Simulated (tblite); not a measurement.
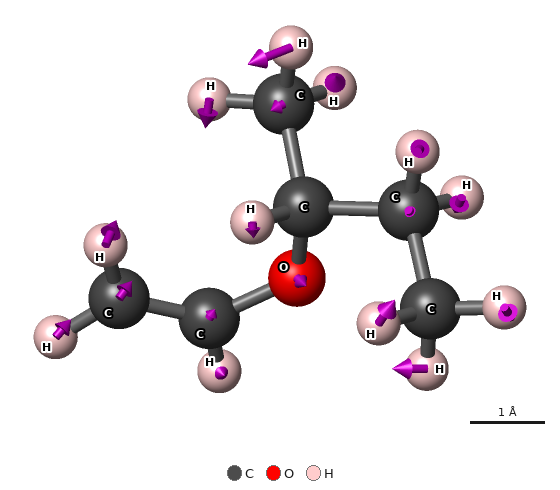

A relaxation of C₆H₁₂O. The starting structure is drawn; purple arrows show the displacements, magnified 5 times. The two geometries are superimposed by the best rigid fit.

The picture is a ball-and-stick view, seen at a tilt.

The calculation used GFN2-xTB geometry optimisation, gas phase (tblite 0.8.0). 

> Atoms of which element are displaced furthest, and by how much?

Hydrogen: up to 0.14 Å, against 0.06 Å for carbon.

> Describe the change and its energy.

An H atom moves most after the best rigid fit: 0.14 Å. Largest moves by element: H 0.14 Å, C 0.06 Å, O 0.04 Å. Some distances before and after: C–C 1.349 → 1.325 Å, C–C 1.542 → 1.529 Å, C–H 1.088 → 1.075 Å, C–H 1.072 → 1.083 Å. Among the angles between lasting bonds that change: O–C–H 112.0° → 109.1°. The energy falls by 0.066 eV in 53 geometry steps.
